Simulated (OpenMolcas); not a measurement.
## SiH2OF (charge +1): single-point calculation (part 1 of 2)

SiH2OF, charge +1, computed with MC-PDFT (tOPBE)/ANO-RCC-VTZP, DKH2 (OpenMolcas 26.06).

The geometry is that of the parent species in another charge or spin state. The geometry comes from this level: PBE0-D4/def2-TZVP.

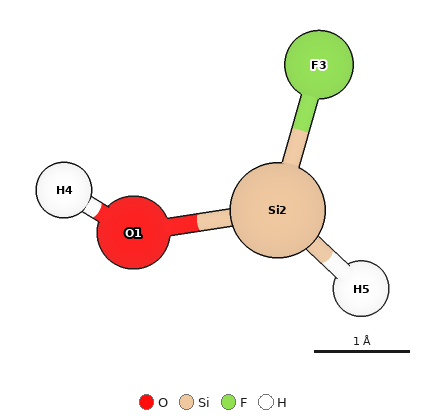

**Figure 1.** The input geometry (ball-and-stick view, seen at a tilt; atoms are numbered from 1 in the order of the input). Bond lengths as drawn: F–Si 1.60 Å, H–O 0.96 Å, H–Si 1.49 Å and O–Si 1.64 Å.

Input file
```
* FH2OSi MC-PDFT
&GATEWAY
Coord
5
angstrom
O       -0.615200      -0.884600      -0.276300
Si       0.283900       0.245700       0.493100
F        0.207000       1.646500      -0.283100
H       -1.564500      -0.765100      -0.338000
H        1.688800      -0.242600       0.404400
Basis = ANO-RCC-VTZP
Group = NoSym
RICD
&SEWARD
&RASSCF
FileOrb = $CurrDir/step2.RasOrb
Spin = 1
Nactel = 2 0 0
Inactive = 15
Ras2 = 3
OrbListing = Nothing
&MCPDFT
KSDFT = T:OPBE
```

Hardware: 1 thread of Intel Xeon @ 2.50GHz (Skylake/Cascade Lake), 96 GiB of memory available, shared host.

Command:
```bash
export MOLCAS_MEM=1860
pymolcas step4.input > step4.log
```

Output
```
--- Start Module: gateway ---

                                              &GATEWAY

                       available to each process: 1.9 GB of memory, 1 thread

++    Symmetry information:
      ---------------------

                    Character Table for C1

                             E
                    a        1  x, y, xy, Rz, z, xz, Ry, yz, Rx, I
--

++    Basis set information:
      ----------------------

      Basis set label: O.ANO-RCC...4S3P2D1F.

      Electronic valence basis set:
      ------------------
      Associated Effective Charge   8.000000 au
      Associated Actual Charge      8.000000 au
      Nuclear Model: Point charge

      Shell  nPrim  nBasis  Cartesian Spherical Contaminant
         s      14       4        X
         p       9       3        X
         d       4       2                 X
         f       3       1                 X

      Basis set label: SI.ANO-RCC...5S4P2D1F.

      Electronic valence basis set:
      ------------------
      Associated Effective Charge  14.000000 au
      Associated Actual Charge     14.000000 au
      Nuclear Model: Point charge

      Shell  nPrim  nBasis  Cartesian Spherical Contaminant
         s      17       5        X
         p      12       4        X
         d       5       2                 X
         f       4       1                 X

      Basis set label: F.ANO-RCC...4S3P2D1F.

      Electronic valence basis set:
      ------------------
      Associated Effective Charge   9.000000 au
      Associated Actual Charge      9.000000 au
      Nuclear Model: Point charge

      Shell  nPrim  nBasis  Cartesian Spherical Contaminant
         s      14       4        X
         p       9       3        X
         d       4       2                 X
         f       3       1                 X

      Basis set label: H.ANO-RCC...3S2P1D.

      Electronic valence basis set:
      ------------------
      Associated Effective Charge   1.000000 au
      Associated Actual Charge      1.000000 au
      Nuclear Model: Point charge

      Shell  nPrim  nBasis  Cartesian Spherical Contaminant
         s       8       3        X
         p       4       2        X
         d       3       1                 X
--

++    Molecular structure info:
      -------------------------

                    ************************************************
                    **** Cartesian Coordinates / bohr, angstrom ****
                    ************************************************

     Center  Label                x              y              z                     x              y              z
        1      O1              -1.162560      -1.671652      -0.522131             -0.615200      -0.884600      -0.276300
        2      SI2              0.536493       0.464306       0.931824              0.283900       0.245700       0.493100
        3      F3               0.391173       3.111434      -0.534981              0.207000       1.646500      -0.283100
        4      H4              -2.956477      -1.445829      -0.638727             -1.564500      -0.765100      -0.338000
        5      H5               3.191369      -0.458448       0.764205              1.688800      -0.242600       0.404400

                    ***************************************
                    *    InterNuclear Distances / bohr    *
                    ***************************************

               1 O1            2 SI2           3 F3            4 H4            5 H5
    1 O1       0.000000
    2 SI2      3.092423        0.000000
    3 F3       5.029131        3.029839        0.000000
    4 H4       1.811830        4.279730        5.655632        0.000000
    5 H5       4.699279        2.815659        4.719432        6.382723        0.000000

                    *******************************************
                    *    InterNuclear Distances / angstrom    *
                    *******************************************

               1 O1            2 SI2           3 F3            4 H4            5 H5
    1 O1       0.000000
    2 SI2      1.636440        0.000000
    3 F3       2.661302        1.603322        0.000000
    4 H4       0.958779        2.264735        2.992832        0.000000
    5 H5       2.486751        1.489983        2.497416        3.377592        0.000000
--

            Nuclear Potential Energy            110.13676688 au

--- Stop Module: gateway /rc=_RC_ALL_IS_WELL_ ---
--- Module gateway spent 2 seconds ---

--- Start Module: seward ---

                                              &SEWARD

                       available to each process: 1.9 GB of memory, 1 thread

               SEWARD will generate:
                  Multipole Moment integrals up to order  2
                  Kinetic Energy integrals
                  Nuclear Attraction integrals (point charge)
                  One-Electron Hamiltonian integrals
                  Velocity integrals
                  Relativistic Douglas-Kroll-Hess integrals:
                    - Parametrization         : EXP
                    - DKH order of Hamiltonian: 2
                    - DKH order of Properties : 0
                         - multipole moment operators
                         - electric potential operators
                         - contact operators
                  Orbital angular momentum around (  0.0628   0.6685   0.1182 )
                  Velocity quadrupole around (  0.0628   0.6685   0.1182 )
                  Atomic mean-field integrals
                  RI decomposed two-electron repulsion integrals stored Cholesky style
                   - acCD auxiliary basis
                   - CD Threshold:   1.00E-04

                   Integrals are discarded if absolute value <: 1.00E-14
                   Integral cutoff threshold is set to       <: 1.00E-16

            Nuclear Potential Energy            110.13676688 au

      Basis set specifications :
      Symmetry species         a
      Basis functions          122

--- Stop Module: seward /rc=_RC_ALL_IS_WELL_ ---
--- Module seward spent 5 seconds ---

--- Start Module: rasscf ---

                                              &RASSCF

                       available to each process: 1.9 GB of memory, 1 thread

      Header of the ONEINT file:
      --------------------------

      OrdInt status: non-squared

      Cartesian coordinates in angstrom:
      -----------------------------------------------------
      No.  Label        X            Y            Z
      -----------------------------------------------------
       1   O1        -0.61520000  -0.88460000  -0.27630000
       2   SI2        0.28390000   0.24570000   0.49310000
       3   F3         0.20700000   1.64650000  -0.28310000
       4   H4        -1.56450000  -0.76510000  -0.33800000
       5   H5         1.68880000  -0.24260000   0.40440000
      -----------------------------------------------------
      Nuclear repulsion energy =  110.13676688

++    Wave function specifications:
      -----------------------------

      Number of closed shell electrons          30
      Number of electrons in active shells       2
      Max number of holes in RAS1 space          0
      Max nr of electrons in RAS3 space          0
      Number of inactive orbitals               15
      Number of active orbitals                  3
      Number of secondary orbitals             104
      Spin quantum number                      0.0
      State symmetry                             1
--

++    Orbital specifications:
      -----------------------

      Symmetry species                           1
                                                 a
      Frozen orbitals                            0
      Inactive orbitals                         15
      Active orbitals                            3
      RAS1 orbitals                              0
      RAS2 orbitals                              3
      RAS3 orbitals                              0
      Secondary orbitals                       104
      Deleted orbitals                           0
      Number of basis functions                122
--

++    CI expansion specifications:
      ----------------------------

      Number of CSFs                             6
      Number of spin combinations                6
      Number of determinants                     9
      Number of root(s) required                 1
      Root chosen for geometry opt.              1
      CI root used                               1

      highest root included in the CI            1
      max. size of the explicit Hamiltonian      6
--

++    Optimization specifications:
      ----------------------------

      RASSCF algorithm: LK RI/DF
      Maximum number of macro iterations       200
      Maximum number of SX iterations          100
      Threshold for RASSCF energy            1.000E-08
      Threshold for max MO rotation          1.000E-01
      Threshold for max BLB element          1.000E-04
      Level shift parameter                  5.000E-01
      Make Quasi-Newton update
--

      The MO-coefficients are taken from the file:
      step2.RasOrb
      Title: RASSCF average (pseudo-natural) orbitals

      Total molecular charge    1.00

      ************************************************************************************************************************
      *                                            Wave function control section                                             *
      ************************************************************************************************************************

                                         RASSCF iterations: Energy and convergence statistics
                                         ----------------------------------------------------
```

Cost: the OpenMolcas run behind this (5 atoms in its input) took 33 s on one thread of Intel Xeon Platinum 8259CL (Skylake/Cascade Lake). The machine was shared with other jobs, which can slow a run.
